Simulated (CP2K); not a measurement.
# C2H3B (BH2(CCH)): AM1

What is the energy difference between two shapes of C2H3B (BH2(CCH)) at AM1? Input form: an ASE script.

The calculation is run with CP2K 2026.2.

3 further runs of the same task are left out: 2 that didn't finish, 1 set aside as unsound or not needed.

### Step 1. The molecule

C2H3B: 6 atoms, total charge 0, spin state singlet. SMILES: `[H]B([H])C#C`. Geometry: relaxed at GFN2-xTB.

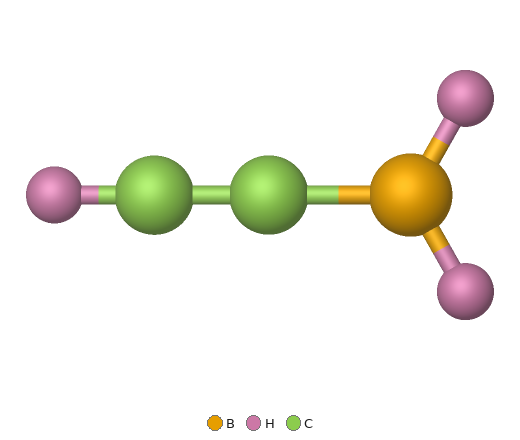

The structure, seen from a chosen angle (boron amber, hydrogen pink, carbon green).

### Step 2. Energy and gradient at AM1

File molecule.xyz:

```xyz
6

B      0.568000     0.981560     0.005360
H      1.733690     0.971960     0.100340
H     -0.021130     1.988210    -0.085920
C     -0.181700    -0.313780    -0.000530
C     -0.784880    -1.359230    -0.006870
H     -1.313990    -2.268710    -0.012390
```

File calc.py:

```python
import numpy as np
from ase.io import read
from ase.calculators.cp2k import CP2K

atoms = read("molecule.xyz")
atoms.set_cell([15.0, 16.3, 12.2])
atoms.center()
inp = """
&FORCE_EVAL
    METHOD QS
    &DFT
        CHARGE 0
        MULTIPLICITY 1
        # Quickstep
        &QS
            METHOD AM1
            EPS_DEFAULT 1.0E-10
            &SE
                &COULOMB
                    CUTOFF [angstrom] 50
                    RC_RANGE [angstrom] 0
                &END COULOMB
                &EXCHANGE
                    CUTOFF [angstrom] 50
                    RC_RANGE [angstrom] 0
                &END EXCHANGE
            &END SE
        &END QS
        # isolated system
        &POISSON
            PERIODIC NONE
            POISSON_SOLVER ANALYTIC
        &END POISSON
        # self-consistent field
        &SCF
            SCF_GUESS ATOMIC
            EPS_SCF 1.0E-06
            MAX_SCF 150
            ADDED_MOS 8
            &DIAGONALIZATION
                ALGORITHM STANDARD
            &END DIAGONALIZATION
            &MIXING
                METHOD DIRECT_P_MIXING
                ALPHA 0.4
            &END MIXING
        &END SCF
        # extra output
        &PRINT
            &MOMENTS
                PERIODIC F
                REFERENCE COM
                MAX_MOMENT 1
            &END MOMENTS
            &MO ON
                ENERGIES T
                OCCUPATION_NUMBERS T
                NDIGITS 6
                &EACH
                    QS_SCF 0
                &END EACH
                ADD_LAST NUMERIC
            &END MO
            &HIRSHFELD OFF
            &END HIRSHFELD
        &END PRINT
    &END DFT
    # structure
    &SUBSYS
    &END SUBSYS
&END FORCE_EVAL
"""
calculator = CP2K(command="cp2k.psmp -s", label="job", inp=inp, basis_set=None, basis_set_file=None, potential_file=None, pseudo_potential=None, xc=None, cutoff=None, max_scf=None, charge=None, uks=False,
            force_eval_method=None, print_level="LOW", poisson_solver=None, stress_tensor=False)
atoms.calc = calculator
print("E / eV:", round(atoms.get_potential_energy(), 6))
forces = atoms.get_forces()
print(np.array2string(forces, precision=5, suppress_small=True))
print("largest force / (eV/A): %.4f" % np.linalg.norm(forces, axis=1).max())
```

Launch:

```bash
$ OMP_NUM_THREADS=1 python calc.py
```

Log:

```text
E / eV: -363.98478
[[-0.23509 -0.38324 -0.00329]
 [ 0.77291 -0.14553  0.06994]
 [-0.5046   0.58738 -0.06536]
 [-0.3145  -0.55924 -0.00602]
 [ 0.45606  0.81483  0.00607]
 [-0.17478 -0.31421 -0.00133]]
largest force / (eV/A): 0.9338
```

job.out:

```text
CP2K| version string:                                       CP2K version 2026.2
 CP2K| Input file name                                                   job.inp

[... 16 lines left out ...]
 *** WARNING in qs_kind_types.F:2264 :: Information provided in the input ***
[... 5 lines left out ...]
 *** WARNING in qs_kind_types.F:2264 :: Information provided in the input ***
[... 75 lines left out ...]
  *** SCF run converged in    17 steps ***
[... 9 lines left out ...]
  Heat of formation [kcal/mol]:                                70.03291032070636
[... 14 lines left out ...]
 SE_DIPOLE| Moment [a.u.]           0.08660414       0.14782067       0.00129006
[... 1 line left out ...]
 SE_DIPOLE| Derivative [a.u.]       0.00000000       0.00000000       0.00000000
[... 27 lines left out ...]
 -------------------------------------------------------------------------------
```

Run time: 1.5 s. Hardware: 1 thread of Arm Neoverse N1, shared host; peak memory 0.14 GiB.

### Step 3. The distorted shape at the same level

File molecule.xyz:

```xyz
6

B      0.504802     1.109843     0.036628
H      1.797596     0.937679     0.143690
H     -0.080504     2.100100    -0.110696
C     -0.238766    -0.304175    -0.039981
C     -0.818766    -1.355436    -0.043392
H     -1.289877    -2.291568    -0.076168
```

File run.py:

```python
import numpy as np
from ase.io import read
from ase.calculators.cp2k import CP2K

atoms = read("molecule.xyz")
atoms.set_cell([15.1, 16.4, 12.3])
atoms.center()
inp = """
&FORCE_EVAL
    METHOD QUICKSTEP
    &DFT
        &QS
            METHOD AM1
            EPS_DEFAULT 1.0E-10
            &SE
                &COULOMB
                    CUTOFF [angstrom] 50
                    RC_RANGE [angstrom] 0
                &END COULOMB
                &EXCHANGE
                    CUTOFF [angstrom] 50
                    RC_RANGE [angstrom] 0
                &END EXCHANGE
            &END SE
        &END QS
        &POISSON
            PERIODIC NONE
            POISSON_SOLVER ANALYTIC
        &END POISSON
        &SCF
            SCF_GUESS ATOMIC
            EPS_SCF 1.0E-06
            MAX_SCF 150
            ADDED_MOS 8
            &DIAGONALIZATION
                ALGORITHM STANDARD
            &END DIAGONALIZATION
            &MIXING
                METHOD DIRECT_P_MIXING
                ALPHA 0.4
            &END MIXING
        &END SCF
        &PRINT
            &MOMENTS
                PERIODIC F
                REFERENCE COM
                MAX_MOMENT 1
            &END MOMENTS
            &MO ON
                ENERGIES T
                OCCUPATION_NUMBERS T
                NDIGITS 6
                &EACH
                    QS_SCF 0
                &END EACH
                ADD_LAST NUMERIC
            &END MO
            &HIRSHFELD OFF
            &END HIRSHFELD
        &END PRINT
    &END DFT
    &SUBSYS
    &END SUBSYS
&END FORCE_EVAL
"""
cp2k = CP2K(command="cp2k.psmp -s", label="run", inp=inp, basis_set=None, basis_set_file=None, potential_file=None, pseudo_potential=None, xc=None, cutoff=None, max_scf=None, charge=None, uks=False,
            force_eval_method=None, print_level="LOW", poisson_solver=None, stress_tensor=False)
atoms.calc = cp2k
print("E / eV:", round(atoms.get_potential_energy(), 6))
forces = atoms.get_forces()
print(np.array2string(forces, precision=5, suppress_small=True))
print("largest force / (eV/A): %.4f" % np.linalg.norm(forces, axis=1).max())
```

Launch:

```bash
$ OMP_NUM_THREADS=1 python run.py
```

Log:

```text
E / eV: -363.520643
[[ 2.33238 -4.96746 -0.26807]
 [-3.38447  0.67154 -0.1273 ]
 [-0.51293  0.70732  0.06419]
 [ 1.4051   3.52084  0.43135]
 [ 0.43443  0.50104 -0.117  ]
 [-0.27451 -0.43329  0.01683]]
largest force / (eV/A): 5.4943
```

run.out:

```text
CP2K| version string:                                       CP2K version 2026.2
 CP2K| Input file name                                                   run.inp

[... 16 lines left out ...]
 *** WARNING in qs_kind_types.F:2264 :: Information provided in the input ***
[... 5 lines left out ...]
 *** WARNING in qs_kind_types.F:2264 :: Information provided in the input ***
[... 73 lines left out ...]
  *** SCF run converged in    15 steps ***
[... 9 lines left out ...]
  Heat of formation [kcal/mol]:                                80.73615905670601
[... 14 lines left out ...]
 SE_DIPOLE| Moment [a.u.]           0.02713418      -0.13774176      -0.03873822
[... 1 line left out ...]
 SE_DIPOLE| Derivative [a.u.]       0.00000000       0.00000000       0.00000000
[... 27 lines left out ...]
 -------------------------------------------------------------------------------
```

It took 1.5 s on 1 thread of Arm Neoverse N1, shared host; peak memory 0.14 GiB.

### Step 4. Summary of results

Level: AM1.

```
                              quantity          value
             first shape: total energy   -13.37620 Eh
            first shape: dipole moment         0.44 D
              first shape: HOMO energy      -10.59 eV
              first shape: LUMO energy        0.59 eV
            first shape: HOMO–LUMO gap       11.18 eV
        first shape: heat of formation  70.0 kcal/mol
         distorted shape: total energy   -13.35914 Eh
        distorted shape: dipole moment         0.37 D
          distorted shape: HOMO energy      -10.61 eV
          distorted shape: LUMO energy        0.80 eV
        distorted shape: HOMO–LUMO gap       11.41 eV
    distorted shape: heat of formation  80.7 kcal/mol
energy change with the atoms displaced       0.464 eV
```

What this shows: With the atoms displaced the energy rises by 0.46 eV (10.7 kcal/mol). The first shape isn't relaxed at this level, so the change isn't measured from a minimum.
